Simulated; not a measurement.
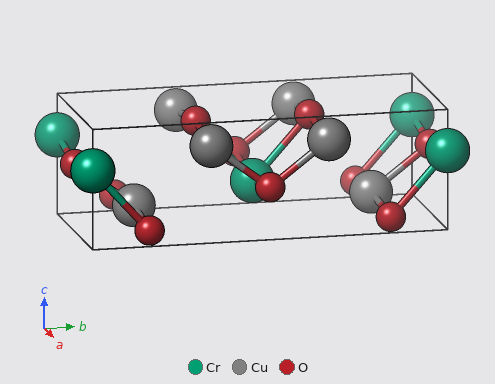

The crystal in a ball-and-stick representation, seen slightly off an axis. One conventional unit cell is framed, with atoms on its boundary repeated. Cell: a = 3.96 Å, b = 9.37 Å, c = 3.18 Å, α = 90.00°, β = 90.00°, γ = 90.00°.

The model is a generated cell, made by putting these elements into a known structure type (the compound may or may not exist in this form); its atoms and cell weren't optimised. It went into a calculation with the program.

### Give a description of the structure.

The formula is CrCu$_{2}$O$_{3}$. The atoms follow space group Pmmn (No. 59); the Bravais lattice is primitive orthorhombic. One cell contains 2 Cr, 4 Cu, 6 O, 12 atoms in all. Each Cr has six O in a distorted octahedral arrangement at about 2.0 to 2.2 Å. The coordination shell of Cu holds four O in a distorted square planar arrangement at about 1.9 to 2.0 Å. O takes two kinds of site: 2b with two Cr and two Cu (about 2.0 Å to Cr, 1.9 Å to Cu); 4e with three Cu and two Cr in a distorted square pyramidal arrangement (about 1.9 to 2.0 Å to Cu, 2.1 to 2.2 Å to Cr). Not all metal-metal contacts are counted. The bonds build a three-dimensional framework.

The numbers come from DFT, PAW plane waves, PBE+U, using an energy cutoff of 420 eV, k-points about 0.34 Å⁻¹ apart, Fermi-Dirac smearing of 0.1 eV, U_eff = 6.58 eV on Cr d, U_eff = 1.06 eV on Cu d, collinear spins.

### Which atoms carry magnetic moments in this run, and how do they order?

The state reached is antiferromagnetic. Sizes: Cr 3.0 μB; net moment 0.0 μB in the run's cell of 12 atoms.

### What is the band gap, if any?

A metal: bands cross the Fermi level.

### What charge does Bader's analysis assign to each element?

Cr +1.61 e; Cu +0.96 e; O -1.22 to -1.15 e.

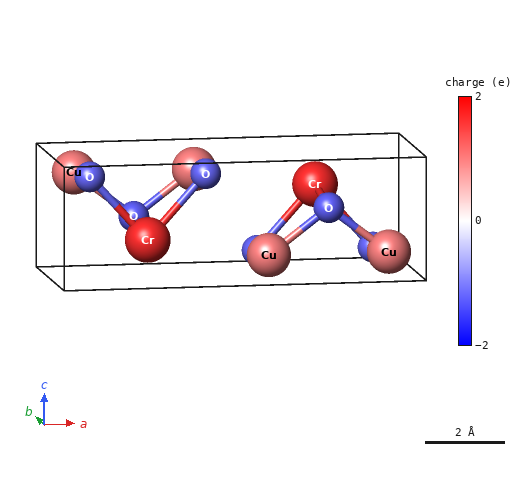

The atoms coloured by those charges. The run's cell of 12 atoms is drawn, so axes and origin can differ from the first picture.

### Is this an equilibrium geometry for the method given?

No. The largest force is 0.48 eV/Å, on O. The pressure is 14.9 GPa, so the cell would expand.

Run time: the run behind this (12 atoms in its input) needed 84 s of wall time on 2 threads (processor not recorded). The program was a development build.
